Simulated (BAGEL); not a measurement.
# HF/STO-3G (density fitting with qzvpp-jkfit) run of BPNH5S (SMILES NBPS)

What is the vertical ionisation energy of BPNH5S at HF/STO-3G (density fitting with qzvpp-jkfit)? 

The results are computed with BAGEL 1.2.2.

**1. The molecule**

BPNH5S has 9 atoms, charge 0, and is taken as a singlet. As SMILES, `NBPS`. The coordinates come from a PBE0-D4/def2-TZVP relaxation. This is one conformer, not always the lowest.

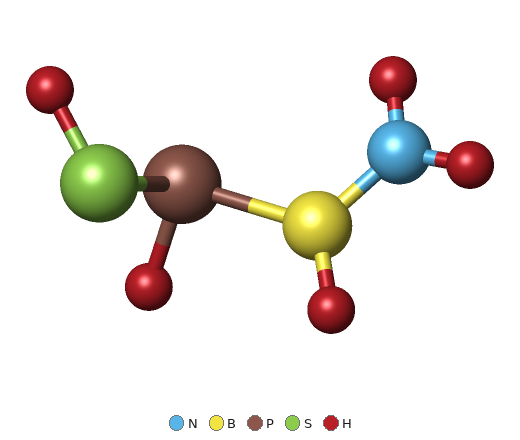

The structure, seen from a chosen angle (nitrogen blue, boron yellow, phosphorus brown, sulfur green, hydrogen red).

**2. The energy at HF/STO-3G (density fitting with qzvpp-jkfit)**

The input, hf.json:

```json
{ "bagel" : [

{
  "title" : "molecule",
  "basis" : "sto-3g",
  "df_basis" : "qzvpp-jkfit",
  "angstrom" : true,
  "geometry" : [
    { "atom" : "N", "xyz" : [       0.614100,       1.314700,      -0.950300 ] },
    { "atom" : "B", "xyz" : [       0.768700,       0.115100,      -0.279800 ] },
    { "atom" : "P", "xyz" : [      -0.763300,      -1.086500,      -0.204400 ] },
    { "atom" : "S", "xyz" : [      -1.031000,      -0.857900,       1.897100 ] },
    { "atom" : "H", "xyz" : [      -0.234600,       1.576100,      -1.425600 ] },
    { "atom" : "H", "xyz" : [       1.331100,       2.020700,      -0.982200 ] },
    { "atom" : "H", "xyz" : [       1.811100,      -0.126300,       0.255200 ] },
    { "atom" : "H", "xyz" : [      -0.046300,      -2.311100,      -0.161500 ] },
    { "atom" : "H", "xyz" : [      -2.361400,      -0.691000,       1.834600 ] }
  ]
},

{
  "title" : "hf"
},

{
  "title" : "print",
  "file" : "orbitals.molden",
  "orbitals" : true
}

]}
```

The run is started by

```bash
$ BAGEL_NUM_THREADS=1 BAGEL hf.json > hf.out
```

What it wrote:

```text
* using 1 threads per process

  ===============================================================
  ===============================================================

  *** Geometry ***

  { "atom" : "N", "xyz" : [      1.160481,      2.484423,     -1.795807 ] },
  { "atom" : "B", "xyz" : [      1.452632,      0.217507,     -0.528745 ] },
  { "atom" : "P", "xyz" : [     -1.442428,     -2.053187,     -0.386260 ] },
  { "atom" : "S", "xyz" : [     -1.948308,     -1.621196,      3.584999 ] },
  { "atom" : "H", "xyz" : [     -0.443330,      2.978397,     -2.693994 ] },
  { "atom" : "H", "xyz" : [      2.515414,      3.818570,     -1.856089 ] },
  { "atom" : "H", "xyz" : [      3.422483,     -0.238672,      0.482258 ] },
  { "atom" : "H", "xyz" : [     -0.087494,     -4.367346,     -0.305191 ] },
  { "atom" : "H", "xyz" : [     -4.462399,     -1.305801,      3.466892 ] },

  Number of auxiliary basis functions:      498

  Since a DF basis is specified, we compute 2- and 3-index integrals:
    o Being stored without compression. Storage requirement is 0.004 GB

  Number of basis functions:       33
  Number of electrons      :       48

    * METHOD: MOLECULE                             0.17

  *** RHF ***

  === Nuclear Repulsion ===
   192.7980792791

      * DIIS with orbital gradients will be used.

  === RHF iteration (sto-3g) ===
      0       -811.11485965          0.00901464           0.02
      1       -811.15315529          0.00232604           0.02
      2       -811.15551072          0.00068874           0.02
      3       -811.15575717          0.00012257           0.02
      4       -811.15576706          0.00003724           0.02
      5       -811.15576825          0.00001013           0.02
      6       -811.15576835          0.00000227           0.02
      7       -811.15576835          0.00000065           0.02
      8       -811.15576835          0.00000016           0.02
      9       -811.15576835          0.00000006           0.02
     10       -811.15576835          0.00000002           0.02
     11       -811.15576835          0.00000000           0.02
    * SCF iteration converged.

    * Permanent dipole moment:
           (   -0.004472,    -0.636601,     0.645530) a.u.

    * METHOD: HF                                   0.32

    * METHOD: PRINT                                0.00

  ===============================================================
```

Run time: 0.76 s. Hardware: 1 thread of Intel Xeon Platinum 8488C (Sapphire Rapids), shared host; peak memory 0.08 GiB.

**3. The doublet cation at the same level**

The input, input.json:

```json
{ "bagel" : [

{
  "title" : "molecule",
  "basis" : "sto-3g",
  "df_basis" : "qzvpp-jkfit",
  "angstrom" : "true",
  "geometry" : [
    { "atom" : "N", "xyz" : [    0.614100,    1.314700,   -0.950300 ] },
    { "atom" : "B", "xyz" : [    0.768700,    0.115100,   -0.279800 ] },
    { "atom" : "P", "xyz" : [   -0.763300,   -1.086500,   -0.204400 ] },
    { "atom" : "S", "xyz" : [   -1.031000,   -0.857900,    1.897100 ] },
    { "atom" : "H", "xyz" : [   -0.234600,    1.576100,   -1.425600 ] },
    { "atom" : "H", "xyz" : [    1.331100,    2.020700,   -0.982200 ] },
    { "atom" : "H", "xyz" : [    1.811100,   -0.126300,    0.255200 ] },
    { "atom" : "H", "xyz" : [   -0.046300,   -2.311100,   -0.161500 ] },
    { "atom" : "H", "xyz" : [   -2.361400,   -0.691000,    1.834600 ] }
  ]
},
{ "title" : "uhf", "charge" : 1, "nopen" : 1 },
{ "title" : "print", "file" : "orbitals.molden", "orbitals" : "true" }

]}
```

The run is started by

```bash
$ BAGEL_NUM_THREADS=1 BAGEL input.json > input.out
```

What it wrote:

```text
* using 1 threads per process

  ===============================================================
  ===============================================================

  *** Geometry ***

  { "atom" : "N", "xyz" : [      1.160481,      2.484423,     -1.795807 ] },
  { "atom" : "B", "xyz" : [      1.452632,      0.217507,     -0.528745 ] },
  { "atom" : "P", "xyz" : [     -1.442428,     -2.053187,     -0.386260 ] },
  { "atom" : "S", "xyz" : [     -1.948308,     -1.621196,      3.584999 ] },
  { "atom" : "H", "xyz" : [     -0.443330,      2.978397,     -2.693994 ] },
  { "atom" : "H", "xyz" : [      2.515414,      3.818570,     -1.856089 ] },
  { "atom" : "H", "xyz" : [      3.422483,     -0.238672,      0.482258 ] },
  { "atom" : "H", "xyz" : [     -0.087494,     -4.367346,     -0.305191 ] },
  { "atom" : "H", "xyz" : [     -4.462399,     -1.305801,      3.466892 ] },

  Number of auxiliary basis functions:      498

  Since a DF basis is specified, we compute 2- and 3-index integrals:
    o Being stored without compression. Storage requirement is 0.004 GB

  Number of basis functions:       33
  Number of electrons      :       48

    * METHOD: MOLECULE                             0.17

  *** Open-shell HF ***

  === Nuclear Repulsion ===
   192.7980792791

      * DIIS with orbital gradients will be used.

  === UHF iteration (sto-3g) ===
      0       -810.86284917          0.02356347           0.04
      1       -810.92450878          0.00944831           0.04
      2       -810.93609273          0.00440653           0.04
      3       -810.93943672          0.00178949           0.04
      4       -810.94281518          0.00131438           0.04
      5       -810.94592116          0.00079432           0.04
      6       -810.94706751          0.00050978           0.04
      7       -810.94760873          0.00040218           0.04
      8       -810.94800659          0.00021221           0.04
      9       -810.94815374          0.00018130           0.04
     10       -810.94823762          0.00011940           0.04
     11       -810.94829238          0.00005529           0.04
     12       -810.94829852          0.00002293           0.04
     13       -810.94829912          0.00001346           0.04
     14       -810.94829979          0.00000993           0.04
     15       -810.94830003          0.00000796           0.04
     16       -810.94830016          0.00000692           0.04
     17       -810.94830030          0.00000496           0.04
     18       -810.94830040          0.00000210           0.04
     19       -810.94830041          0.00000112           0.04
     20       -810.94830042          0.00000064           0.04
     21       -810.94830042          0.00000032           0.04
     22       -810.94830042          0.00000020           0.04
     23       -810.94830042          0.00000015           0.04
     24       -810.94830042          0.00000010           0.04
     25       -810.94830042          0.00000004           0.04
     26       -810.94830042          0.00000003           0.04
     27       -810.94830042          0.00000002           0.04
     28       -810.94830042          0.00000001           0.04
    * SCF iteration converged.

    * S^2 (UHF) is 0.7580

    * Permanent dipole moment:
           (    0.595251,     0.028297,     0.978625) a.u.

    * METHOD: UHF                                  1.22

    * METHOD: PRINT                                0.00

  ===============================================================
```

Wall time 1.7 s (1 thread of Intel Xeon Platinum 8488C (Sapphire Rapids), shared host); peak memory 0.08 GiB.

**4. Outcome**

At HF/STO-3G (density fitting with qzvpp-jkfit):

```
                                          quantity          value
                      singlet BPNH5S: total energy  -811.15577 Eh
                     singlet BPNH5S: dipole moment         2.30 D
                       singlet BPNH5S: HOMO energy       -6.60 eV
                       singlet BPNH5S: LUMO energy        8.17 eV
                     singlet BPNH5S: HOMO–LUMO gap       14.77 eV
                      doublet cation: total energy  -810.94830 Eh
                              doublet cation: ⟨S²⟩          0.758
vertical ionisation energy (to the doublet cation)       5.645 eV
```

In words: The vertical ionisation energy comes to 5.65 eV (130 kcal/mol). −ε(HOMO) before ionisation, 6.60 eV, is 0.96 eV above this ionisation energy. In a minimal basis such a difference can be off by several eV, whatever the method.
